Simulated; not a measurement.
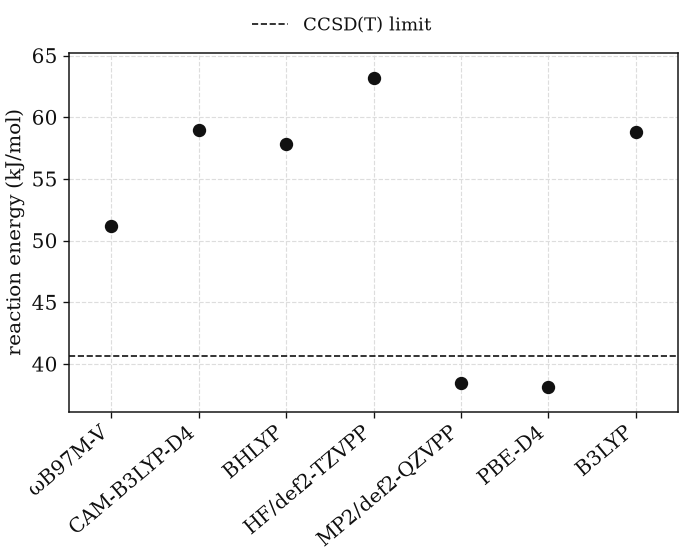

Electronic reaction energy of CH₄FOSb (C[O][SbH][F]) + SiH₄ ([SiH4]) → CH₇OSbSi (C[O][SbH][SiH3]) + HF (F) (SMILES in brackets) at several levels (functionals in def2-TZVPP unless a basis is named), isolated molecules at PBE0-D4 triple-zeta geometries, minima by their frequencies, no zero-point or thermal terms. The line is frozen-core CCSD(T) at the basis limit (MP2 extrapolated from triple and quadruple zeta, plus CCSD(T) less MP2 in a smaller set). No dispersion term is added to BHLYP and B3LYP. The distance of MP2/def2-QZVPP to the limit includes basis error. Core potentials past Kr.

What range do the values span, the line included?

From 38.1 kJ/mol (PBE-D4) to 63.2 kJ/mol (HF/def2-TZVPP).

Which level comes closest to the line (CCSD(T) limit), and which misses most?

Closest MP2/def2-QZVPP (38.5 kJ/mol), against 40.7 kJ/mol; farthest HF/def2-TZVPP (63.2 kJ/mol).

Note: outer-core shells are correlated without core-valence functions, which makes the correlated values less sure; spin-orbit coupling is left out, and with Sb it can shift these values; one conformer of each flexible molecule.
